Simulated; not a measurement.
# C2H6BrNSi: energies of removing a hydrogen from a Python script

Wanted for C2H6BrNSi: energies of removing a hydrogen. SMILES: [SiH3]NC=CBr.

Program: an electronic-structure code, driven from Python. Level of theory: r2SCAN0/def2-TZVP. These are calculated values, not measurements.

## (1) The structure

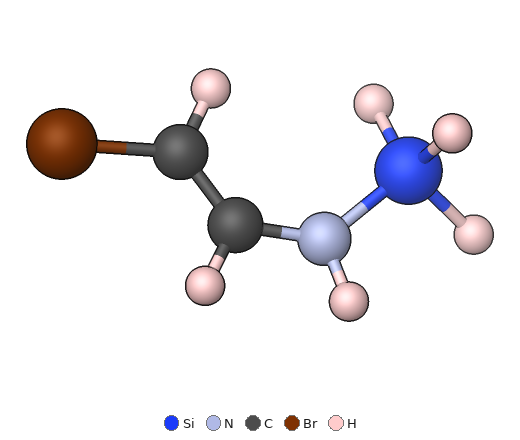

The starting structure, viewed from a chosen angle; silicon blue, nitrogen light blue, carbon dark grey, bromine brown, hydrogen pink.

c2h6brnsi.xyz, read by the script:

```xyz
11

Si   -1.39820   -0.16980    0.98020
N    -0.18600    0.75730    0.29500
C     0.86760    0.46930   -0.51880
C     1.29790   -0.65990   -1.13190
Br    2.73900   -0.89170   -2.19870
H    -0.96560   -0.69400    2.23790
H    -1.83010   -1.17910    0.01870
H    -2.51110    0.84250    1.22560
H    -0.11500    1.70140    0.75670
H     1.55730    1.33360   -0.59510
H     0.60960   -1.56670   -1.04890
```

## (2) Script

Contents of run_bde.py:

```python
import dft

BASIS_SET = 'def2-TZVP'
XC = 'R2SCAN0'


def total_energy(molecule, charge=0, unpaired=0):
    calc = molecule.calculation().basis(gaussian=BASIS_SET).functional(XC)
    if charge:
        calc = calc.charge(charge)
    if unpaired:
        calc = calc.spin('collinear', total=unpaired)
    report = calc.run(threads=1, backend='cpu').report
    if report['published_state_doubts']:
        print('  doubts:', report['published_state_doubts'])
    return report['free_energy_ev']

def without(molecule, index):
    rest = dft.Crystal.molecule()
    for i, site in enumerate(molecule.cartesian_sites):
        if i != index:
            rest = rest.atom(site.symbol, site.position_ang)
    return rest

molecule = dft.Crystal.molecule_from_extxyz('c2h6brnsi.xyz')

whole = total_energy(molecule, 0)
hydrogen = total_energy(dft.Crystal.molecule().atom('H', (0, 0, 0)), 0, 1)
print(f'E(molecule) = {whole:.5f} eV, E(H) = {hydrogen:.5f} eV')
for index in [7, 8, 9]:
    radical = total_energy(without(molecule, index), 0, 1)
    print(f'H{index}: homolysis {96.485332 * (radical + hydrogen - whole):.1f} kJ/mol')
```

## (3) The calls as engine input

The package turns the script's settings into the engine's input (first run):

```yaml
crystal:
  periodic: [false, false, false]
  atoms:
    - { symbol: Si, position_ang: [-1.3982, -0.1698, 0.9802] }
    - { symbol: "N", position_ang: [-0.186, 0.7573, 0.295] }
    - { symbol: C, position_ang: [0.8676, 0.4693, -0.5188] }
    - { symbol: C, position_ang: [1.2979, -0.6599, -1.1319] }
    - { symbol: Br, position_ang: [2.739, -0.8917, -2.1987] }
    - { symbol: H, position_ang: [-0.9656, -0.694, 2.2379] }
    - { symbol: H, position_ang: [-1.8301, -1.1791, 0.0187] }
    - { symbol: H, position_ang: [-2.5111, 0.8425, 1.2256] }
    - { symbol: H, position_ang: [-0.115, 1.7014, 0.7567] }
    - { symbol: H, position_ang: [1.5573, 1.3336, -0.5951] }
    - { symbol: H, position_ang: [0.6096, -1.5667, -1.0489] }
basis:
  gaussian:
    orbitals: def2-TZVP
hamiltonian:
  xc: r2scan0
```

## (4) Running it

Command:

```bash
> python run_bde.py
```

The program printed:

```text
E(molecule) = -81582.71335 eV, E(H) = -13.60215 eV
H7: homolysis 387.6 kJ/mol
H8: homolysis 384.6 kJ/mol
H9: homolysis 455.2 kJ/mol
```

Wall time 79 s (1 thread of Intel Xeon 6975P-C (Granite Rapids), shared host); peak memory 0.84 GiB.

## (5) Inputs of later runs

The engine's inputs for some of the other runs:

Run 3, against run 1:

```diff
@@ -11 +10,0 @@
-    - { symbol: H, position_ang: [-2.5111, 0.8425, 1.2256] }
@@ -19,0 +19,3 @@
+magnetization:
+  spin_polarized: true
+  initial_magnetization: 1.0
```

Run 4, against run 1:

```diff
@@ -12 +11,0 @@
-    - { symbol: H, position_ang: [-0.115, 1.7014, 0.7567] }
@@ -19,0 +19,3 @@
+magnetization:
+  spin_polarized: true
+  initial_magnetization: 1.0
```

Run 5, against run 1:

```diff
@@ -13 +12,0 @@
-    - { symbol: H, position_ang: [1.5573, 1.3336, -0.5951] }
@@ -19,0 +19,3 @@
+magnetization:
+  spin_polarized: true
+  initial_magnetization: 1.0
```

## (6) What the script built

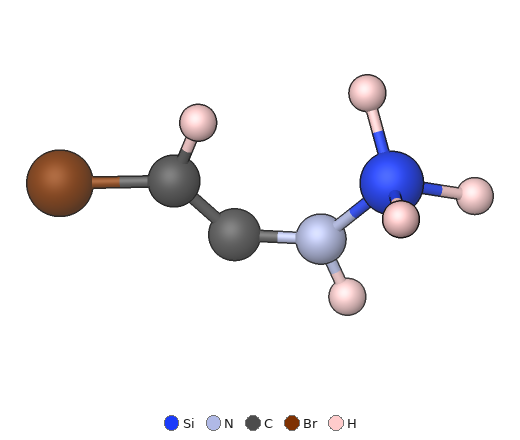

The system of run 5 as the script built it (10 atoms; silicon blue, nitrogen light blue, carbon dark grey, bromine brown, hydrogen pink).

Lines on the test bed's own set-up are left out of the output.

## (7) The engine's runs

One row for each of the 5 runs:

```tsv
run	system	unpaired or total moment	energy (eV)	<S²>	SCF cycles	CPU time (s)
1	C2H6BrNSi	not set	-81582.7134	0.00	18	9.2
2	H	1	-13.6022	0.75	8	0.15
3	C2H5BrNSi	1	-81565.0940	0.75	26	21
4	C2H5BrNSi	1	-81565.1249	0.81	34	28
5	C2H5BrNSi	1	-81564.3934	0.78	28	21
```

Totals carry meaning only in balanced differences at one level of theory.

## (8) Results

| quantity | value |
| --- | --- |
| weakest bond to hydrogen among those tried (homolysis) | H8 (counted from 0), 384.6 kJ/mol |
| runs compared | 5 |

What this shows: Atoms are numbered as in the script, from 0. The fragments aren't relaxed and zero-point energy is left out, so these aren't bond dissociation enthalpies. All 5 runs converged, in 8 to 34 cycles. The geometry is a force-field or estimated start, not a minimum of this method, and the basis set is short of its limit. All parts are taken at fixed geometry, without zero-point energy. The spin-orbit lowering of heavy atoms is left out.
